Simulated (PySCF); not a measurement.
**C$_{7}$H$_{14}$OSi: density, localisation and related maps**

The calculation's input:

```
{"job": {"kind": "nmr", "xc": "PBE0", "basis": "pcSseg-1"}, "charge": 0, "multiplicity": 1}
C      2.541181    -0.138634     0.667681
C      1.781677     0.193928    -0.613133
C      0.572451    -0.695868    -0.772900
C     -0.613073    -0.257906    -1.569724
C     -0.728467    -0.358060    -0.074551
Si    -1.662766    -1.796580     0.738131
C     -0.813866     0.844689     0.789226
C     -1.424137     2.087765     0.186795
O     -0.481221     0.798121     1.954071
H      3.409961     0.506786     0.774141
H      1.895520     0.001048     1.531106
H      2.877940    -1.173172     0.652191
H      2.440708     0.060369    -1.476877
H      1.472083     1.241040    -0.588098
H      0.830692    -1.748959    -0.818532
H     -1.128582    -0.990414    -2.174311
H     -0.580154     0.721532    -2.024155
H     -1.567467    -2.930526    -0.186398
H     -3.063318    -1.394178     0.891565
H     -1.052501    -2.119453     2.020934
H     -1.612548     2.820836     0.967312
H     -0.745719     2.521033    -0.545542
H     -2.353148     1.833586    -0.318854
```

Launched as:

```sh
OMP_NUM_THREADS=1 python probes_run.py task.json out
```

Geometry: GFN2-xTB.

Theory: PBE0/pcSseg-1, SCF density, gas phase, non-relativistic (PySCF).

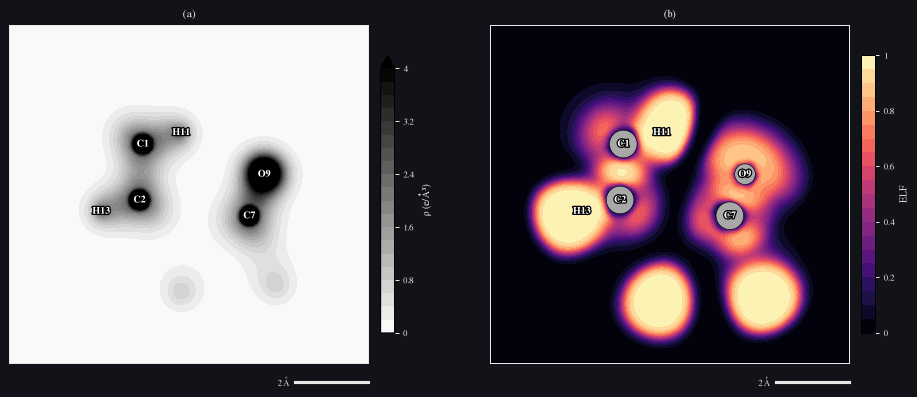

Figure 1. (a) total electron density; (b) ELF on the plane of atoms C2, C1 and H11. Grey discs cover the atomic cores in the ELF map.

> Interpret the plot.

The plane passes through C, O and H nuclei. C–O (1.21 Å): ρ at the midpoint is about 3.3 e/Å³; the ELF peaks at about 0.85 between the atoms; a short, multiple covalent bond. C–H (1.09 Å): ρ is about 2 e/Å³ halfway; the ELF climbs to about 1 towards the hydrogen, as it does in any bond to H: a covalent bond by its length. C–C (1.53 Å): ρ at the midpoint is about 1.6 e/Å³; the ELF peaks at about 0.95 between the atoms: a shared electron pair. The ELF also peaks beside O9, away from the bonds: lone-pair regions.

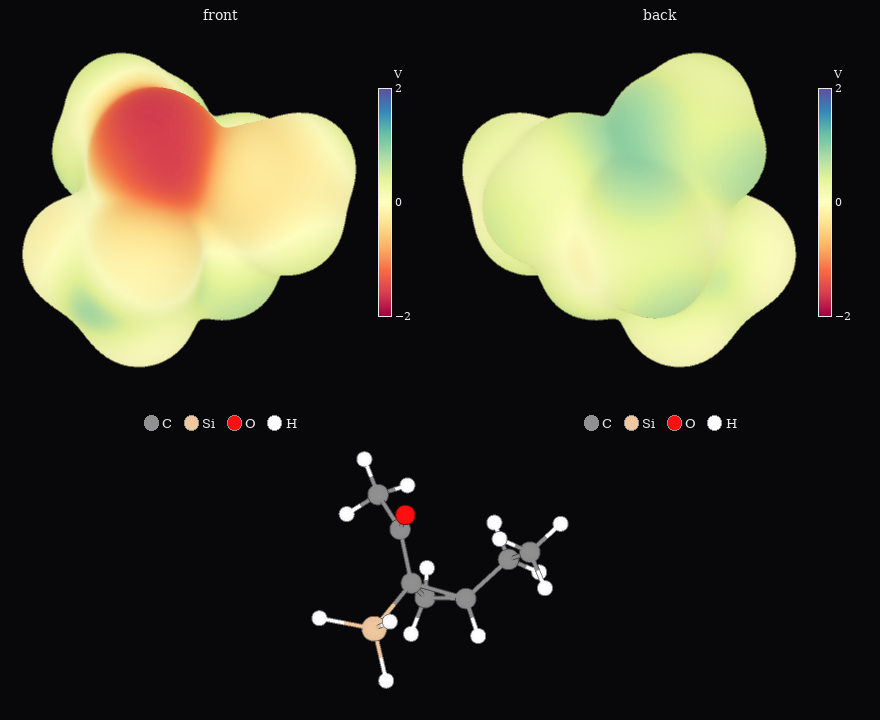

Figure 2. The molecular electrostatic potential painted on the density surface at 0.001 e/bohr³, seen from the front and from behind; red is negative and blue positive. The bare structure is drawn below in the same view.

> Which sites attract a positive test charge, and which a negative one?

A positive charge is drawn to the negative regions and a negative charge to the positive ones. The most negative region (about −1.6 V, or −37 kcal/mol for a unit charge) lies over O9, the most positive (about +0.9 V, or +21 kcal/mol for a unit charge) over H17 and H22. O9 is a likely acceptor of a hydrogen bond.

Cost: the PBE0/pcSseg-1 NMR shielding run behind this (23 atoms in its input) took 72 s (wall time) on one thread of Arm Neoverse V1, with a peak memory of 1.1 GiB. The host was shared with other jobs, which can slow a run.
